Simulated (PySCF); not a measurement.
# AlCl (charge +1, doublet): what the fields show

| atom | x (Å) | y (Å) | z (Å) |
| --- | --- | --- | --- |
| Al | 0.0000 | 0.0000 | -1.1504 |
| Cl | 0.0000 | 0.0000 | 0.8876 |

These are results of PBE0/pcseg-1, non-relativistic, at a bond length of 2.038 Å (PySCF 2.14.0), not measurements.

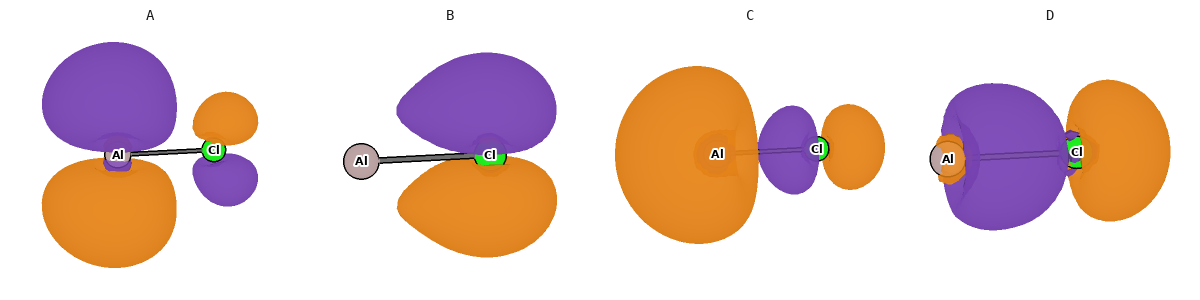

Figure 1. Four frontier β-spin orbitals, each drawn at the value that holds 80 % of its norm (orange and purple are the two phases), in no order; of a degenerate pair one member is drawn.

Q: Name the orbitals and rank them from lowest to highest energy.

A: Orbital D: σ, occupied in this spin, −18.05 eV; mainly on Cl (65 %).
Orbital B: π, occupied in this spin, −15.86 eV; mainly on Cl (95 %).
Orbital C: σ, empty in this spin, −11.31 eV; mainly on Al (85 %).
Orbital A: π, empty in this spin, −7.41 eV; mainly on Al (95 %).

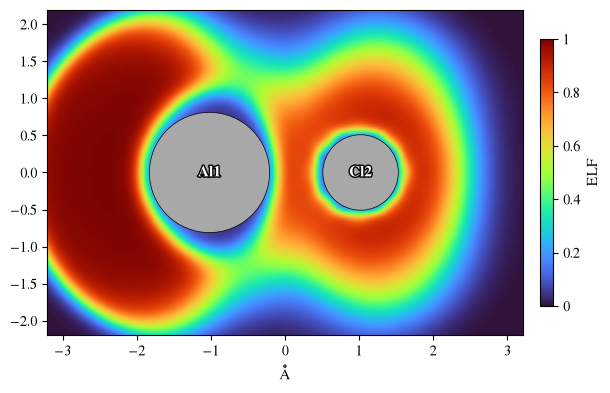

Figure 2. Electron localisation function on a plane that holds the molecular axis. Grey discs cover the atomic cores.

Q: What does the map show?

A: Atoms in the plane: Al and Cl.
Al–Cl (2.04 Å): the ELF peaks at about 0.85 in the valence shell of Cl, 0.9 Å from its nucleus, and is about 0.75 at the midpoint.
The ELF also peaks beside Cl2 and Al1, away from the bonds: non-bonding electrons, paired or unpaired.

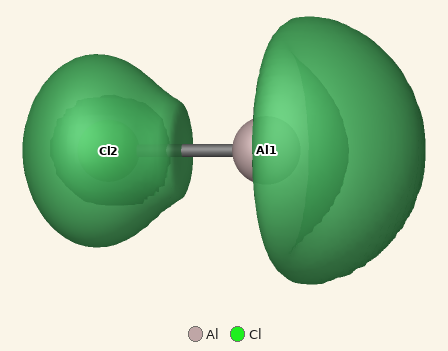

Figure 3. Isosurface of the electron localisation function at 0.8 (green), seen from one side. Only the valence region is drawn (cores and ρ < 0.01 e/Å³ removed).

Q: Where are the electrons localised?

A: At this value the surface marks out one lobe on Al, pointing away from the bonds (non-bonding electrons) and one region wrapped around Cl (its valence shell).
